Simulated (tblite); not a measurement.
**GaHF (SMILES [F][GaH]): GFN1-xTB**

We compute a geometry optimisation of GaHF. 

Program for the calculation: tblite 0.8.0.

6 further runs of the same task are left out: 1 that didn't finish, 5 set aside as unsound or not needed.

**1. The system as given**

GaHF: 3 atoms, total charge 0, spin state doublet. SMILES: `[F][GaH]`. The coordinates come from a PBE0-D4/def2-TZVP relaxation. The run starts from this shape.

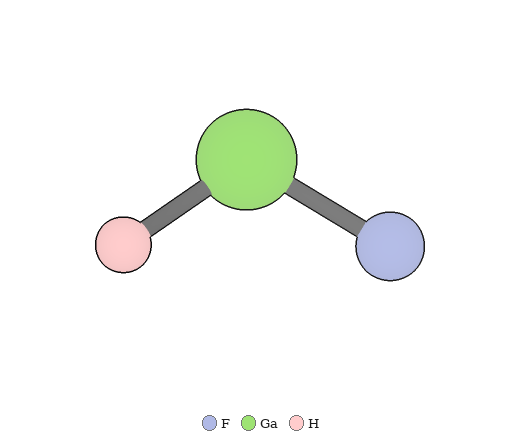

The structure, seen from a chosen angle (fluorine light blue, gallium green, hydrogen pink).

**2. A structure relaxation at GFN1-xTB**

Input file start.sdf:

```

     RDKit          3D

  3  2  0  0  0  0  0  0  0  0999 V2000
   -1.2520    0.4514   -0.6448 F   0  0  0  0  0  0  0  0  0  0  0  0
    0.2924    0.4698    0.2141 Ga  0  0  0  0  0  2  0  0  0  0  0  0
    0.9486   -0.9859    0.4174 H   0  0  0  0  0  0  0  0  0  0  0  0
  2  1  1  0
  3  2  1  0
M  RAD  1   2   2
M  END
$$$$
```

Input file run.py:

```python
# GFN1-xTB geometry optimisation with ASE
import json
import numpy as np
from ase.io import read
from tblite.ase import TBLite
from ase.units import kJ, mol as mol_
from ase.units import Debye
from ase.optimize import BFGS

system = read("start.sdf")
start = system.get_positions()

system.calc = TBLite(method="GFN1-xTB", multiplicity=2, verbosity=0)
opt = BFGS(system, trajectory="opt.traj", logfile="-")
done = opt.run(fmax=0.01, steps=300)
print("converged:", done, "after", opt.nsteps, "steps")
print(f"Energy: {system.get_potential_energy() / (kJ / mol_):.6f} kJ/mol")
print(f"Dipole: {np.linalg.norm(system.get_dipole_moment()) / Debye:.4f} D")
print("Charges:", np.round(system.get_charges(), 4))
print("Final positions (angstrom):")
for a in system:
    print(f"{a.symbol:<2} {a.x:12.6f} {a.y:12.6f} {a.z:12.6f}")
print(f"largest displacement {np.linalg.norm(system.positions - start, axis=1).max():.4f} angstrom")
json.dump(dict(energy=system.get_potential_energy(), forces=system.get_forces().tolist(), dipole=system.get_dipole_moment().tolist(), charges=system.get_charges().tolist(),
               symbols=system.get_chemical_symbols(), start=start.tolist(), final=system.positions.tolist(), success=bool(done)), open("results.json", "w"))
```

Run with:

```console
$ python run.py
```

Standard output:

```text
Step     Time          Energy          fmax
BFGS:    0 hh:mm:ss     -189.959813        1.091773
BFGS:    1 hh:mm:ss     -189.985190        0.822062
BFGS:    2 hh:mm:ss     -190.018312        0.158217
BFGS:    3 hh:mm:ss     -190.019756        0.170130
BFGS:    4 hh:mm:ss     -190.021370        0.174360
BFGS:    5 hh:mm:ss     -190.024245        0.212581
BFGS:    6 hh:mm:ss     -190.027756        0.225624
BFGS:    7 hh:mm:ss     -190.030582        0.182774
BFGS:    8 hh:mm:ss     -190.032060        0.132751
BFGS:    9 hh:mm:ss     -190.032650        0.074714
BFGS:   10 hh:mm:ss     -190.032860        0.029417
BFGS:   11 hh:mm:ss     -190.032902        0.006093
converged: True after 11 steps
Energy: -18335.387764 kJ/mol
Dipole: 3.7959 D
Charges: [-0.3701  0.4425 -0.0724]
Final positions (angstrom):
F     -1.232185     0.378474    -0.641861
Ga     0.339109     0.563798     0.250397
H      0.882076    -1.006972     0.378164
largest displacement 0.1111 angstrom
```

Wall time 0.6 s (1 thread of Arm Neoverse V1, shared host).

The path in brief:

```csv
step,energy from the first frame kept (eV),largest force (eV/Å)
0,0.0000,1.0918
1,-0.0254,0.8221
2,-0.0585,0.1582
3,-0.0599,0.1701
4,-0.0616,0.1744
5,-0.0644,0.2126
6,-0.0679,0.2256
7,-0.0708,0.1828
8,-0.0722,0.1327
9,-0.0728,0.0747
10,-0.0730,0.0294
11,-0.0731,0.0061
```

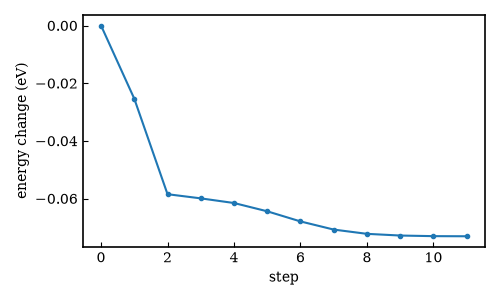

Energy along the run.

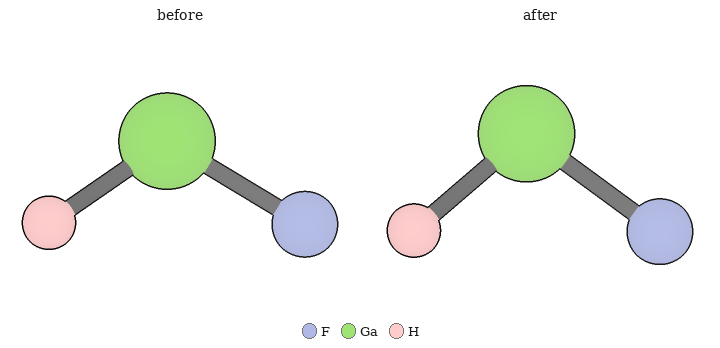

Before and after, at one scale.

After the run. Bond lengths: F1–Ga2 1.816 Å, Ga2–H3 1.667 Å. Angles: F1–Ga2–H3 102.9°.

**3. Outcome**

Level: GFN1-xTB.

```
               quantity        value
total energy at the end  -6.98358 Eh
          dipole moment       3.80 D
```

**Reading.** At the final geometry: Bond lengths: F1–Ga2 1.816 Å, Ga2–H3 1.667 Å. Angles: F1–Ga2–H3 102.9°. The optimisation took 11 steps and changed the energy by -0.073 eV. Mulliken charges run from -0.37 on F1 to +0.44 on Ga2.
